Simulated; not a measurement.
# Nudged elastic band, with input and output: C (part 1 of 2)

- system: C (slab, 19 atoms in the cell)
- method: DFT PBE, scalar-relativistic, plane waves, PAW, spin-polarised

One setting was made poor on purpose. It belongs to a series of runs on one base structure; here: band between the two ends.

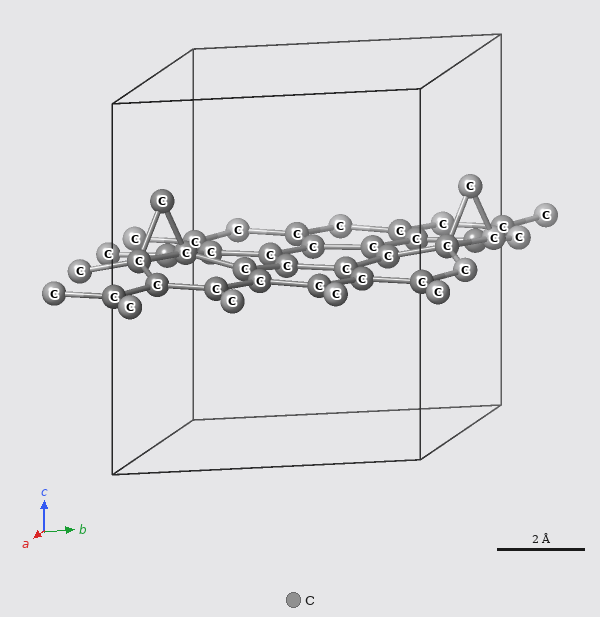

*The input geometry (ball-and-stick view of the cell of the calculation, with the vacuum cut short, seen slightly off an axis; neighbours outside the cell are drawn fainter). An atom can appear more than once, as a periodic image.*

Near neighbours in the periodic cell (some may lie outside the picture): C has 3 C at 1.41 to 1.46 Å; C has 4 C at 1.46 to 1.54 Å; C has 2 C at 1.52 Å.

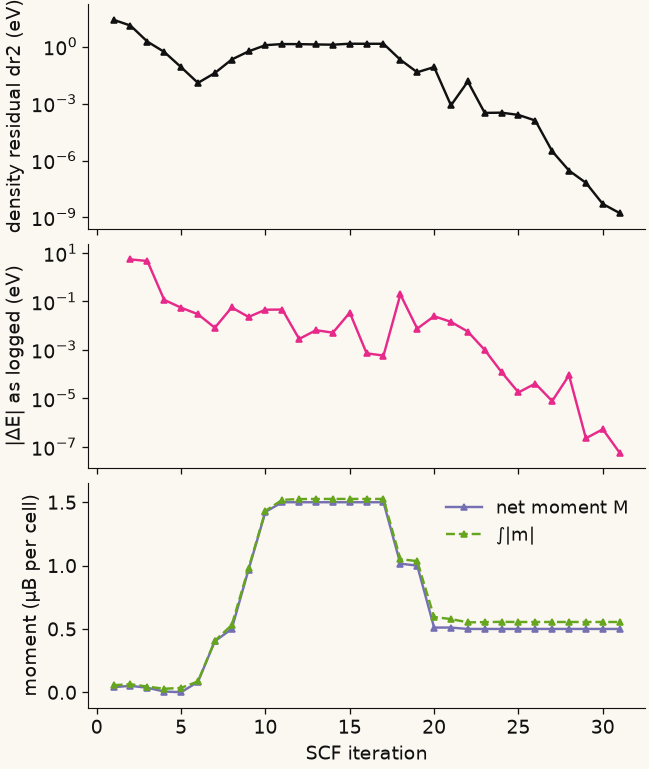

*Convergence of the self-consistent field: density residual dr2, size of the energy change and magnetic moment against the SCF iteration.*

The residual falls unevenly and jumps up by a factor of two or more 5 times on the way down. The net moment goes from 0.0 to 0.5 μB per cell, with excursions between 0.0 and 1.5 on the way.

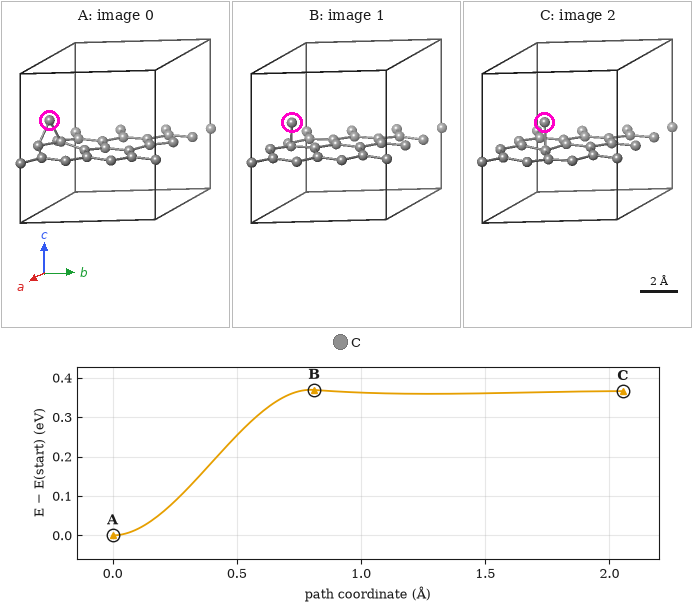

*Images of the last band (counted from 0; ball-and-stick, simulation cell, with the vacuum cut short, seen slightly off an axis), with the moving atom and its periodic copies ringed, above the energy along the path; the line is a cubic interpolation that uses the forces.*

The highest image is number 1, 0.369 eV above the start and 0.003 eV above the end (the climbing image); the end lies 0.366 eV above the start. The path is 2.05 Å long, and C19 moves most (1.83 Å). The band converged in 29 iterations.

These pictures come from the run below.

## Input file
```yaml
crystal:
  lattice:
    - [7.398, 0.0, 0.0]
    - [-3.699, 6.406856, 0.0]
    - [0.0, 0.0, 13.0]
  atoms:
    - { symbol: C, position: [0.00200024, 0.00525801, 0.06923036] }
    - { symbol: C, position: [0.22389312, 0.11557993, 0.06927724] }
    - { symbol: C, position: [0.00225775, 0.33748653, 0.07476116] }
    - { symbol: C, position: [0.22487922, 0.44851054, 0.0709759] }
    - { symbol: C, position: [0.00104146, 0.67234651, 0.07089855] }
    - { symbol: C, position: [0.22366121, 0.78339994, 0.07473655] }
    - { symbol: C, position: [0.33029978, 0.0029399, 0.07717018] }
    - { symbol: C, position: [0.55287, 0.12051649, 0.10121387] }
    - { symbol: C, position: [0.3347954, 0.33858845, 0.07032463] }
    - { symbol: C, position: [0.55778284, 0.44947586, 0.06926622] }
    - { symbol: C, position: [0.33591074, 0.67112909, 0.07475943] }
    - { symbol: C, position: [0.55547621, 0.77777684, 0.07712306] }
    - { symbol: C, position: [0.67300824, 0.00031139, 0.1011331] }
    - { symbol: C, position: [0.8955971, 0.11791461, 0.07716186] }
    - { symbol: C, position: [0.6704396, 0.34309267, 0.07717521] }
    - { symbol: C, position: [0.8900048, 0.44973761, 0.07472022] }
    - { symbol: C, position: [0.6681127, 0.67136244, 0.06919416] }
    - { symbol: C, position: [0.8911185, 0.7822627, 0.07023675] }
    - { symbol: C, position: [0.61302529, 0.06041888, 0.20218044], spin: 0.13 }
magnetization:
  spin_polarized: true
basis:
  ecutwfc: 420.0
kpoints:
  mp_grid: { grid: [2, 2, 1] }
hamiltonian:
  xc: pbe
scf:
  occupations: { method: gaussian, width: 0.02 }
  lower_state_search: "off"
  max_iter: 96
neb:
  images: 1
  f_tol: 0.05
  max_iterations: 50
  order_check: false
  final_atoms:
    - { symbol: C, position: [-0.00417178, -0.00208589, 0.07517368] }
    - { symbol: C, position: [0.21687426, 0.10843713, 0.07241544] }
    - { symbol: C, position: [0.00149463, 0.33399399, 0.07019371] }
    - { symbol: C, position: [0.22253464, 0.44430324, 0.07400168] }
    - { symbol: C, position: [0.00149463, 0.66750064, 0.07019371] }
    - { symbol: C, position: [0.22253464, 0.77823139, 0.07400168] }
    - { symbol: C, position: [0.32886771, -0.00086597, 0.07577257] }
    - { symbol: C, position: [0.55125388, 0.11051608, 0.0853543] }
    - { symbol: C, position: [0.3288677, 0.32973367, 0.07577257] }
    - { symbol: C, position: [0.55125388, 0.4407378, 0.0853543] }
    - { symbol: C, position: [0.33366443, 0.66683221, 0.07794249] }
    - { symbol: C, position: [0.55611076, 0.77805538, 0.08450017] }
    - { symbol: C, position: [0.66636335, -0.00022132, 0.08520964] }
    - { symbol: C, position: [0.88647049, 0.11040342, 0.07742085] }
    - { symbol: C, position: [0.67406685, 0.33703342, 0.07543346] }
    - { symbol: C, position: [0.89699992, 0.44849996, 0.06578269] }
    - { symbol: C, position: [0.66636335, 0.66658467, 0.08520964] }
    - { symbol: C, position: [0.88647048, 0.77606706, 0.07742085] }
    - { symbol: C, position: [0.60507873, 0.30253936, 0.18900046] }
```

Run as:
```bash
dft run input.yaml --threads 2 --pin off --max-ram 5120MiB --backend cpu --events-out ev --progress --plain --runs-dir out
```

## The program's output
```
Warning: neb: disabling space-group detection — the band's intermediate images generally break the endpoint symmetry, so no spatial operation reduces the k-mesh or symmetrises the density, except that a semilocal band can use its path's symmetry ahead of convergence; time reversal is kept, so that k and −k are solved as one point where they differ and the mesh holds both, and exact exchange and, on two spinor components, a DFT+U term hold to it where the run has them: on two components no moment then forms, and a state that bears one, which a typed moment (crystal.atoms[].spin; refused beside efield: under a hybrid functional) reaches, can lie lower, under hf by electronvolts; crystal.symmetry.detect: false (a key that needs symmetry detection or time reversal refuses this as the deck is read) with time_reversal: false beside it drops time reversal too
Engine: dft, x86_64-unknown-linux-gnu
Pseudopotentials: kind: paw
Pseudopotential: C, paw, valence charge 4, recommended cutoff 420 eV (normal), C.paw
Functional definition: PBE
  parameter kappa = 0.804
  parameter beta = 0.06672455060314922
  exchange = pbe_x(kappa = kappa, mu = beta*pi^2/3)
  correlation = pbe_c(beta = beta)
NEB image 0
Crystal: 19 atoms, lattice volume = 616.173 Å³
Basis set: ecut = 420 eV, 12055 PW (Γ), exchange–correlation on 100×100×180 points (8 copies of the dense FFT grid, shifted against one another)
Bands: 58, of which v1, the nominal top of the filled ones, is band 38 counted from 1 (37 counted from 0)
Symmetry: 1 space group operations
k-points: 4
Non-local potential: C, projectors of the file, l = 0: 2, l = 1: 2, l = 2: 1
PAW form: soft (Blöchl's): semilocal exchange-correlation on the pseudo side does not see the compensation charge
PAW one-centre angular grid: C, 110 points (default); XC on 64 Gauss nodes
Initial density: superposition of atomic densities (neutral atoms: chi_scale 0, normalization atom)
Starting moments: Σ|m| = 0.13 μB on 1 of 19 sites
Initial wavefunctions: pseudopotential atomic-orbital guess
Functional: x = pbe(κ = 0.804, μ = 0.2195149727645171), c = pbe(β = 0.06672455060314922)
SCF iter   1: F=—  HF=-4771.254015 eV  |F-HF|=—  |Δ(HF+E_count)|=         —  Δρ=3.40e-2 (↑3.40e-2 ↓3.39e-2)  dr2=2.60e1  dr2_m=3.88e-3  M=0.041 μB ∫|m|=0.056 μB  β_m=0.30  ethr=3.10e-3  ⟨swp⟩=8.6  Hψ=2631  notcnv=0  defer=46
preconditioner: auto → LDOS  [metal: Δε(μ)=0.007 eV  Ē_g=15.780 eV  σ=0.020 eV  W_gap=0.19  n_scr=66 (ndim 8)  ℏωp=13.0 eV  f_vac=0.649  D(μ)=26.25/eV (n_scr^D=244)]
spin=Collinear: LDOS preconditioning applied to the charge; magnetization (m = ρ↑ − ρ↓) channel mixes plain (no charge-response kernel on spin).
SCF iter   2: F=—  HF=-4765.893691 eV  |F-HF|=—  |Δ(HF+E_count)|=    5.36e0  Δρ=2.26e-2 (↑2.26e-2 ↓2.25e-2)  dr2=1.29e1  dr2_m=2.18e-3  M=0.051 μB ∫|m|=0.064 μB  β_m=0.30  ethr=3.10e-3  ⟨swp⟩=2.0  Hψ=888  notcnv=0  defer=110
SCF iter   3: F=—  HF=-4761.278472 eV  |F-HF|=—  |Δ(HF+E_count)|=    4.62e0  Δρ=7.53e-3 (↑7.53e-3 ↓7.28e-3)  dr2=1.85e0  dr2_m=1.04e-3  M=0.036 μB ∫|m|=0.045 μB  β_m=0.30  ethr=3.10e-3  ⟨swp⟩=3.5  Hψ=752  notcnv=0  defer=110
SCF iter   4: F=—  HF=-4761.163077 eV  |F-HF|=—  |Δ(HF+E_count)|=   1.15e-1  Δρ=4.48e-3 (↑4.48e-3 ↓4.34e-3)  dr2=5.29e-1  dr2_m=6.24e-4  M=0.006 μB ∫|m|=0.028 μB  β_m=0.30  ethr=2.44e-3  ⟨swp⟩=4.2  Hψ=752  notcnv=0  defer=112
SCF iter   5: F=—  HF=-4761.217825 eV  |F-HF|=—  |Δ(HF+E_count)|=   5.47e-2  Δρ=2.20e-3 (↑2.20e-3 ↓2.19e-3)  dr2=8.31e-2  dr2_m=3.07e-4  M=0.001 μB ∫|m|=0.035 μB  β_m=0.30  ethr=6.96e-4  ⟨swp⟩=2.0  Hψ=446  notcnv=0  defer=110
SCF iter   6: F=—  HF=-4761.247248 eV  |F-HF|=—  |Δ(HF+E_count)|=   2.94e-2  Δρ=1.01e-3 (↑1.01e-3 ↓6.58e-4)  dr2=1.23e-2  dr2_m=9.60e-4  M=0.082 μB ∫|m|=0.086 μB  β_m=1.00  ethr=1.09e-4  ⟨swp⟩=3.8  Hψ=824  notcnv=0  defer=110
SCF iter   7: F=—  HF=-4761.255398 eV  |F-HF|=—  |Δ(HF+E_count)|=   8.15e-3  Δρ=2.79e-3 (↑2.79e-3 ↓1.26e-3)  dr2=4.08e-2  dr2_m=2.12e-2  M=0.403 μB ∫|m|=0.407 μB  β_m=1.00  ethr=1.62e-5  ⟨swp⟩=2.9  Hψ=645  notcnv=0  defer=110
SCF iter   8: F=—  HF=-4761.311265 eV  |F-HF|=—  |Δ(HF+E_count)|=   5.59e-2  Δρ=3.69e-3 (↑3.69e-3 ↓7.89e-4)  dr2=2.10e-1  dr2_m=1.57e-2  M=0.500 μB ∫|m|=0.530 μB  β_m=1.00  ethr=1.62e-5  ⟨swp⟩=3.0  Hψ=734  notcnv=0  defer=110
SCF iter   9: F=—  HF=-4761.333954 eV  |F-HF|=—  |Δ(HF+E_count)|=   2.27e-2  Δρ=6.27e-3 (↑6.27e-3 ↓2.10e-3)  dr2=5.64e-1  dr2_m=4.66e-2  M=0.968 μB ∫|m|=0.979 μB  β_m=1.00  ethr=1.62e-5  ⟨swp⟩=3.5  Hψ=758  notcnv=0  defer=113
SCF iter  10: F=—  HF=-4761.379117 eV  |F-HF|=—  |Δ(HF+E_count)|=   4.52e-2  Δρ=8.93e-3 (↑8.93e-3 ↓2.91e-3)  dr2=1.20e0  dr2_m=7.57e-2  M=1.424 μB ∫|m|=1.432 μB  β_m=1.00  ethr=1.62e-5  ⟨swp⟩=3.0  Hψ=778  notcnv=0  defer=119
SCF iter  11: F=—  HF=-4761.425015 eV  |F-HF|=—  |Δ(HF+E_count)|=   4.59e-2  Δρ=8.71e-3 (↑8.71e-3 ↓3.46e-3)  dr2=1.37e0  dr2_m=4.64e-2  M=1.500 μB ∫|m|=1.519 μB  β_m=1.00  ethr=1.62e-5  ⟨swp⟩=3.0  Hψ=704  notcnv=0  defer=119
SCF iter  12: F=—  HF=-4761.427828 eV  |F-HF|=—  |Δ(HF+E_count)|=   2.81e-3  Δρ=8.39e-3 (↑8.39e-3 ↓3.69e-3)  dr2=1.36e0  dr2_m=3.65e-2  M=1.500 μB ∫|m|=1.525 μB  β_m=1.00  ethr=1.62e-5  ⟨swp⟩=2.8  Hψ=535  notcnv=0  defer=118
SCF iter  13: F=—  HF=-4761.421367 eV  |F-HF|=—  |Δ(HF+E_count)|=   6.46e-3  Δρ=8.17e-3 (↑8.17e-3 ↓3.69e-3)  dr2=1.31e0  dr2_m=3.36e-2  M=1.500 μB ∫|m|=1.526 μB  β_m=1.00  ethr=1.62e-5  ⟨swp⟩=1.6  Hψ=366  notcnv=0  defer=118
SCF iter  14: F=—  HF=-4761.416273 eV  |F-HF|=—  |Δ(HF+E_count)|=   5.09e-3  Δρ=8.11e-3 (↑8.11e-3 ↓3.73e-3)  dr2=1.27e0  dr2_m=3.26e-2  M=1.500 μB ∫|m|=1.526 μB  β_m=1.00  ethr=1.62e-5  ⟨swp⟩=2.0  Hψ=642  notcnv=0  defer=118
SCF iter  15: F=—  HF=-4761.450533 eV  |F-HF|=—  |Δ(HF+E_count)|=   3.43e-2  Δρ=8.95e-3 (↑8.95e-3 ↓4.18e-3)  dr2=1.43e0  dr2_m=3.91e-2  M=1.500 μB ∫|m|=1.526 μB  β_m=1.00  ethr=1.62e-5  ⟨swp⟩=2.0  Hψ=735  notcnv=0  defer=118
SCF iter  16: F=—  HF=-4761.449816 eV  |F-HF|=—  |Δ(HF+E_count)|=   7.18e-4  Δρ=9.05e-3 (↑9.05e-3 ↓4.23e-3)  dr2=1.42e0  dr2_m=4.01e-2  M=1.500 μB ∫|m|=1.526 μB  β_m=1.00  ethr=1.62e-5  ⟨swp⟩=1.2  Hψ=350  notcnv=0  defer=118
SCF iter  17: F=—  HF=-4761.450393 eV  |F-HF|=—  |Δ(HF+E_count)|=   5.78e-4  Δρ=9.03e-3 (↑9.03e-3 ↓4.24e-3)  dr2=1.42e0  dr2_m=3.99e-2  M=1.500 μB ∫|m|=1.526 μB  β_m=0.30  ethr=1.62e-5  ⟨swp⟩=1.2  Hψ=348  notcnv=0  defer=118
Mixer restart at iter 17: flushing history
spin-set hold released at iteration 17 (site moments' squared step at or under half its running peak, from the soft ceiling on): the magnetisation degrees of freedom join the quasi-Newton model from the next iteration; the mixer history was flushed
SCF iter  18: F=—  HF=-4761.257343 eV  |F-HF|=—  |Δ(HF+E_count)|=   1.93e-1  Δρ=3.44e-3 (↑3.44e-3 ↓3.12e-3)  dr2=2.04e-1  dr2_m=2.79e-2  M=1.015 μB ∫|m|=1.051 μB  β_m=0.28  ethr=1.62e-5  ⟨swp⟩=4.2  Hψ=1001  notcnv=0  defer=118
SCF iter  19: F=—  HF=-4761.249869 eV  |F-HF|=—  |Δ(HF+E_count)|=   7.47e-3  Δρ=2.23e-3 (↑2.23e-3 ↓2.19e-3)  dr2=4.48e-2  dr2_m=1.43e-2  M=1.000 μB ∫|m|=1.035 μB  β_m=0.52  ethr=1.62e-5  ⟨swp⟩=3.5  Hψ=821  notcnv=0  defer=112
SCF iter  20: F=—  HF=-4761.274236 eV  |F-HF|=—  |Δ(HF+E_count)|=   2.44e-2  Δρ=4.00e-3 (↑4.00e-3 ↓1.88e-3)  dr2=8.40e-2  dr2_m=4.08e-2  M=0.511 μB ∫|m|=0.594 μB  β_m=0.56  ethr=1.62e-5  ⟨swp⟩=2.6  Hψ=747  notcnv=0  defer=112
SCF iter  21: F=—  HF=-4761.288471 eV  |F-HF|=—  |Δ(HF+E_count)|=   1.42e-2  Δρ=9.72e-4 (↑9.72e-4 ↓8.59e-4)  dr2=8.08e-4  dr2_m=4.56e-3  M=0.511 μB ∫|m|=0.578 μB  β_m=0.78  ethr=1.62e-5  ⟨swp⟩=2.9  Hψ=810  notcnv=0  defer=112
SCF iter  22: F=—  HF=-4761.294118 eV  |F-HF|=—  |Δ(HF+E_count)|=   5.65e-3  Δρ=1.30e-3 (↑1.30e-3 ↓7.70e-4)  dr2=1.46e-2  dr2_m=3.93e-3  M=0.500 μB ∫|m|=0.552 μB  β_m=0.78  ethr=1.06e-6  ⟨swp⟩=3.5  Hψ=1028  notcnv=0  defer=114
SCF iter  23: F=—  HF=-4761.295108 eV  |F-HF|=—  |Δ(HF+E_count)|=   9.90e-4  Δρ=1.72e-4 (↑1.72e-4 ↓1.61e-4)  dr2=3.24e-4  dr2_m=1.03e-4  M=0.500 μB ∫|m|=0.554 μB  β_m=0.88  ethr=1.06e-6  ⟨swp⟩=3.1  Hψ=980  notcnv=0  defer=114
SCF iter  24: F=—  HF=-4761.295229 eV  |F-HF|=—  |Δ(HF+E_count)|=   1.20e-4  Δρ=2.34e-4 (↑2.34e-4 ↓1.04e-4)  dr2=3.32e-4  dr2_m=1.08e-4  M=0.500 μB ∫|m|=0.556 μB  β_m=0.81  ethr=4.27e-7  ⟨swp⟩=2.2  Hψ=677  notcnv=0  defer=114
SCF iter  25: F=—  HF=-4761.295246 eV  |F-HF|=—  |Δ(HF+E_count)|=   1.75e-5  Δρ=2.05e-4 (↑2.05e-4 ↓8.55e-5)  dr2=2.53e-4  dr2_m=8.18e-5  M=0.500 μB ∫|m|=0.555 μB  β_m=0.74  ethr=4.27e-7  ⟨swp⟩=1.4  Hψ=370  notcnv=0  defer=114
SCF iter  26: F=—  HF=-4761.295286 eV  |F-HF|=—  |Δ(HF+E_count)|=   4.04e-5  Δρ=1.35e-4 (↑1.35e-4 ↓5.78e-5)  dr2=1.28e-4  dr2_m=3.60e-5  M=0.500 μB ∫|m|=0.555 μB  β_m=0.66  ethr=3.33e-7  ⟨swp⟩=1.6  Hψ=370  notcnv=0  defer=114
SCF iter  27: F=—  HF=-4761.295294 eV  |F-HF|=—  |Δ(HF+E_count)|=   7.70e-6  Δρ=2.04e-5 (↑2.04e-5 ↓9.51e-6)  dr2=3.09e-6  dr2_m=7.74e-7  M=0.500 μB ∫|m|=0.555 μB  β_m=0.76  ethr=1.69e-7  ⟨swp⟩=2.0  Hψ=530  notcnv=0  defer=114
SCF iter  28: F=—  HF=-4761.295205 eV  |F-HF|=—  |Δ(HF+E_count)|=   8.88e-5  Δρ=3.37e-6 (↑3.37e-6 ↓2.84e-6)  dr2=2.94e-7  dr2_m=1.25e-8  M=0.500 μB ∫|m|=0.555 μB  β_m=0.75  ethr=4.07e-9  ⟨swp⟩=2.0  Hψ=695  notcnv=0  defer=114
iter 29 did not close the SCF: its close was put off for a magnetic moment that had not settled (scf_convergence_deferred on its scf_iter line)
SCF iter  29: F=-4761.295206 eV  HF=-4761.295206 eV  |F-HF|=5.67e-7  |Δ(HF+E_count)|=   2.24e-7  Δρ=1.80e-6 (↑1.80e-6 ↓1.50e-6)  dr2=6.69e-8  dr2_m=2.10e-9  M=0.500 μB ∫|m|=0.555 μB  β_m=0.72  ethr=1.32e-10  ⟨swp⟩=2.9  Hψ=1502  notcnv=0
iter 30 did not close the SCF: its close was put off for a magnetic moment that had not settled (scf_convergence_deferred on its scf_iter line)
SCF iter  30: F=-4761.295206 eV  HF=-4761.295206 eV  |F-HF|=6.93e-8  |Δ(HF+E_count)|=   5.29e-7  Δρ=5.40e-7 (↑5.40e-7 ↓4.95e-7)  dr2=5.15e-9  dr2_m=3.80e-10  M=0.500 μB ∫|m|=0.555 μB  β_m=0.79  ethr=8.80e-11  ⟨swp⟩=2.0  Hψ=1354  notcnv=0
SCF iter  31: F=-4761.295206 eV  HF=-4761.295206 eV  |F-HF|=1.35e-8  |Δ(HF+E_count)|=   5.71e-8  Δρ=2.58e-7 (↑2.58e-7 ↓2.53e-7)  dr2=1.70e-9  dr2_m=6.80e-11  M=0.500 μB ∫|m|=0.555 μB  ethr=6.78e-12  ⟨swp⟩=1.2  Hψ=1175  notcnv=0
[...]
  greatest PAW one-centre occupation: 0.736 electrons in one spin orbital (limit 2), on the C atom at site 18 (counted from 0), in its partial waves of l = 0
NSCF: frozen V_eff on 4 k-points
NEB image 2
preconditioner: auto → Resta (q_TF=auto, 1.925 Å⁻¹)  ε∞=1.7  [insulator: Δε(μ)=0.059 eV  Ē_g=15.772 eV  σ=0.020 eV  W_gap=0.96  n_scr=66 (ndim 8)  ℏωp=13.0 eV  f_vac=0.652  D(μ)=3.28/eV (n_scr^D=10)  ε∞_Penn≈1.7  vacuum switching on, ρ_ref=1.8e-2 e/Å³]
spin=Collinear: Resta preconditioning applied to the charge; magnetization (m = ρ↑ − ρ↓) channel mixes plain (no charge-response kernel on spin).
Mixer restart at iter 8: flushing history
spin-set hold released at iteration 8 (site moments contracting): the magnetisation degrees of freedom join the quasi-Newton model from the next iteration; the mixer history was flushed
  greatest PAW one-centre occupation: 0.747 electrons in one spin orbital (limit 2), on the C atom at site 18 (counted from 0), in its partial waves of l = 0
NSCF: frozen V_eff on 4 k-points
NEB end point (image 0): max|allowed force component| = 9.607e-3 eV/Å (the criterion of neb.relax_end_points is 1.000e-2)
NEB end point (image 2): max|allowed force component| = 1.574e-2 eV/Å (the criterion of neb.relax_end_points is 1.000e-2)
NEB image 1
preconditioner: auto → Resta (q_TF=auto, 1.925 Å⁻¹)  ε∞=1.7  [insulator: Δε(μ)=0.160 eV  Ē_g=15.747 eV  σ=0.020 eV  W_gap=1.00  n_scr=66 (ndim 8)  ℏωp=13.0 eV  f_vac=0.651  D(μ)=0.00/eV (n_scr^D=0)  ε∞_Penn≈1.7  vacuum switching on, ρ_ref=1.8e-2 e/Å³]
spin=Collinear: Resta preconditioning applied to the charge; magnetization (m = ρ↑ − ρ↓) channel mixes plain (no charge-response kernel on spin).
Mixer restart at iter 10: flushing history
spin-set hold released at iteration 10 (site moments contracting): the magnetisation degrees of freedom join the quasi-Newton model from the next iteration; the mixer history was flushed
  greatest PAW one-centre occupation: 0.753 electrons in one spin orbital (limit 2), on the C atom at site 18 (counted from 0), in its partial waves of l = 0
```

Cost: the PBE path search behind this (19 atoms in its input) took 3.9 min (wall time) on 2 threads of AMD EPYC 9R45 (Zen 5), with a peak memory of 1.2 GiB. The host was shared, and the program was a development build.
